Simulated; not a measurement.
**Ca4Zn2Se3S3: random occupations of a lattice**

Aim: for Ca4Zn2Se3S3, see how the arrangement of the elements on one lattice changes energy, volume and gap.

Method: DFT PBE, scalar-relativistic, plane waves, PAW.

### Step 1. The structure to begin with

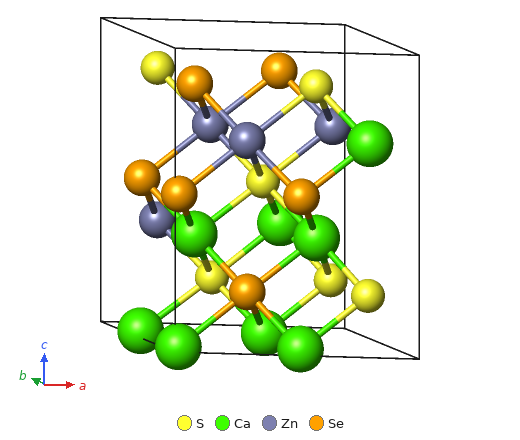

Start, viewed slightly off an axis; sulfur yellow, calcium green, zinc blue, selenium orange. Each atom of the cell is drawn once.

The sites of an ideal rock salt lattice, at a guessed lattice constant, take 4 Zn, 8 Ca; 6 Se, 6 S (sublattices apart by semicolons), with a shake of 0.02 Å. Warren-Cowley parameters of the first shell (negative: unlike neighbours preferred): Ca-Zn +0.06. In a cell this small the draw can fall short of the order aimed at.

Structure file:

```xyz
24
Lattice="-5.1313 -5.1313 0.0000 0.0000 5.1313 5.1313 -5.1313 5.1313 -5.1313" Properties=species:S:1:pos:R:3 pbc="T T T"
S    -7.6981    2.5842   -2.5685
S    -5.1323    2.5929    0.0108
S    -2.5890    2.5159    2.5619
S    -5.0892    0.0114    2.5227
S    -5.1374    7.6704   -0.0373
S    -5.0921   -2.5352    0.0046
Ca   -2.5627   -2.5571    0.0048
Ca  -10.2376   -0.0139   -5.1105
Ca   -7.7060   -0.0004   -2.5546
Ca   -5.1479    0.0112   -0.0077
Ca   -2.5876    2.6052    0.0086
Ca   -2.6012    0.0091    2.5686
Ca  -10.2424    2.5771   -2.5470
Ca   -5.1626    2.5344    2.5302
Zn   -5.1221    2.5819   -2.5450
Zn   -7.7401    2.5904   -0.0209
Zn   -5.1405    5.1426    0.0009
Zn   -2.5745    5.1355    2.5747
Se   -5.1367    5.1309   -2.5353
Se   -2.5902    5.1242   -0.0081
Se   -7.7102    5.1415   -0.0073
Se   -5.1542   -0.0097   -2.5676
Se   -2.5782    2.5615   -2.5340
Se   -2.5590    0.0030   -0.0176
```

### Step 2. Relaxing on a coarse mesh

Cell and atoms move without symmetry, on a coarse mesh with loose thresholds.

Input file input.yaml:

```yaml
crystal:
  lattice:
    - [-5.1313, -5.1313, 0.0]
    - [0.0, 5.1313, 5.1313]
    - [-5.1313, 5.1313, -5.1313]
  atoms:
    - { symbol: S, position: [0.6654315326, 0.334242566, 0.8347947688] }
    - { symbol: S, position: [0.4990568015, 0.5032334824, 0.5011325566] }
    - { symbol: S, position: [0.339352558, 0.6644630332, 0.1651997889] }
    - { symbol: S, position: [0.8243326421, 0.6590893374, 0.1674626765] }
    - { symbol: S, position: [0.1667643535, 0.8271687344, 0.8344292547] }
    - { symbol: S, position: [0.8265597716, 0.1666988455, 0.1658041819] }
    - { symbol: Ca, position: [0.4993717537, 0.00098843, 4.70502e-05] }
    - { symbol: Ca, position: [0.9990033928, 0.000175134, 0.9961225098] }
    - { symbol: Ca, position: [0.8352453663, 0.168659431, 0.6665111259] }
    - { symbol: Ca, position: [0.6676022988, 0.3341445396, 0.3356405843] }
    - { symbol: Ca, position: [0.1675095624, 0.338440497, 0.3367696679] }
    - { symbol: Ca, position: [0.504211655, 0.5032797172, 0.0027105125] }
    - { symbol: Ca, position: [0.9978438283, 0.5018545823, 0.9982177315] }
    - { symbol: Ca, position: [0.6704616165, 0.8287331636, 0.3356452148] }
    - { symbol: Zn, position: [0.3324185652, 0.1698042499, 0.6657810889] }
    - { symbol: Zn, position: [0.8359697867, 0.6683613146, 0.6724316077] }
    - { symbol: Zn, position: [0.3338469883, 0.6681146249, 0.6679394736] }
    - { symbol: Zn, position: [0.1681370444, 0.835351248, 0.3335957442] }
    - { symbol: Se, position: [0.1693641855, 0.337599646, 0.831689877] }
    - { symbol: Se, position: [0.0031294976, 0.500081086, 0.50165752] }
    - { symbol: Se, position: [0.6672523821, 0.8339047172, 0.8353267695] }
    - { symbol: Se, position: [0.5034822401, 0.0005980858, 0.5009842495] }
    - { symbol: Se, position: [0.003953913, 0.0046612198, 0.4984898868] }
    - { symbol: Se, position: [0.3311326731, 0.1641412302, 0.1675691126] }
  symmetry: { detect: false }
basis:
  ecutwfc: 420
kpoints:
  mp_grid: { grid: [2, 2, 1], shift: [0.5, 0.5, 0.0] }
hamiltonian:
  xc: pbe
scf:
  occupations: { method: gaussian, width: 0.1 }
  lower_state_search: "off"
output:
  forces: true
  stress: true
  eigenvalues: true
relax:
  adjacent_minimum: "off"
  f_tol: 0.04
  max_steps: 50
  cell: { stress_tol: 0.3 }
```

Started as:

```bash
$ dft run input.yaml --threads 4 --pin off --max-ram 9216MiB --backend cpu --events-out ev --progress --plain --runs-dir out
```

Standard output, shortened:

```text
Warning: RAYON_NUM_THREADS=4 ignored (pool sized by the plan → 4); use --threads N
[...]
Pseudopotentials: kind: paw
Pseudopotential: S, paw, valence charge 6, recommended cutoff 420 eV (normal), S.paw
Pseudopotential: Ca, paw, valence charge 10, recommended cutoff 420 eV (normal), Ca.paw
Pseudopotential: Zn, paw, valence charge 12, recommended cutoff 420 eV (normal), Zn.paw
Pseudopotential: Se, paw, valence charge 16, recommended cutoff 420 eV (normal), Se.paw
Functional definition: PBE
[...]
Crystal: 24 atoms, lattice volume = 405.325 Å³
Basis set: ecut = 420 eV, 7889 PW (Γ), exchange–correlation on 100×100×120 points (8 copies of the dense FFT grid, shifted against one another)
[...]
relax step  13: F+E_penalty+E_count = -66074.29426701 eV  Δ(F+E_penalty+E_count) = -5.343e-2 eV  max|allowed force component| = 1.962e-1 eV/Å  Δτ_max = 0.1435 Å  P = +0.038 GPa  Ω = 563.118 Å³  energy of the carried Pulay correction = -3.113e-2 eV  (7 SCF iters, dr2 threshold 2.24e-6 eV, accepted)
relax step  14: F+E_penalty+E_count = -66074.33473582 eV  Δ(F+E_penalty+E_count) = -4.047e-2 eV  max|allowed force component| = 3.031e-1 eV/Å  Δτ_max = 0.1948 Å  P = +0.101 GPa  Ω = 565.361 Å³  energy of the carried Pulay correction = -3.150e-2 eV  (8 SCF iters, dr2 threshold 2.40e-6 eV, accepted)
relax step  15: F+E_penalty+E_count = -66074.38442022 eV  Δ(F+E_penalty+E_count) = -4.968e-2 eV  max|allowed force component| = 1.142e-1 eV/Å  Δτ_max = 0.2000 Å  P = +0.123 GPa  Ω = 566.314 Å³  energy of the carried Pulay correction = -3.166e-2 eV  (7 SCF iters, dr2 threshold 2.40e-6 eV, accepted)
```

(Continued in part 2 of 4.)

Wall times with 24 atoms in the input, where recorded: PBE single point (3 runs), 60 to 70 s each; PBE cell relaxation (2 runs), 2.3 to 3.1 min each. They ran on 4 threads of Arm Neoverse V2. Each time covers all that its run computed. The hosts were shared with other jobs. The program was a development build.
